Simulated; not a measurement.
# 70SiO₂–30Na₂O (mol %) glass: distribution of bond angles

A 70SiO₂–30Na₂O (mol %) glass at 2.43 g/cm³. The cell comes from a melt at 4000 K, run with the pair potential of Pedone and co-workers (2006) and cooled to 300 K at 60 K/ps. After that cell and atoms were relaxed with PBE.

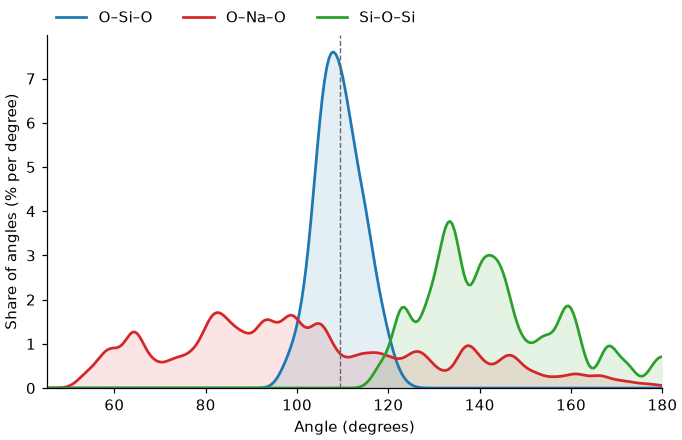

The O–Si–O angles average 109.4° with a standard deviation of 4.9°; every Si atom has four neighbours, and a regular tetrahedron has 109.5° (dashed). The O–Na–O angles average 102.5° with a standard deviation of 29.1°; 11 of the 24 Na atoms have five neighbours, 6 six, 4 four, 2 seven and 1 three, counted to 3.1 Å. The Si–O–Si angles average 142.5° with a standard deviation of 14.4°. The curves are smoothed by 2°.

Values given without a source come from calculations.

Run time: 4.3 min on 8 threads of Intel Xeon at 2.70GHz, shared host (cell relaxation, PBE, Na6Si7O17, 120 atoms, k-mesh 1×1×1, cutoff 420 eV).
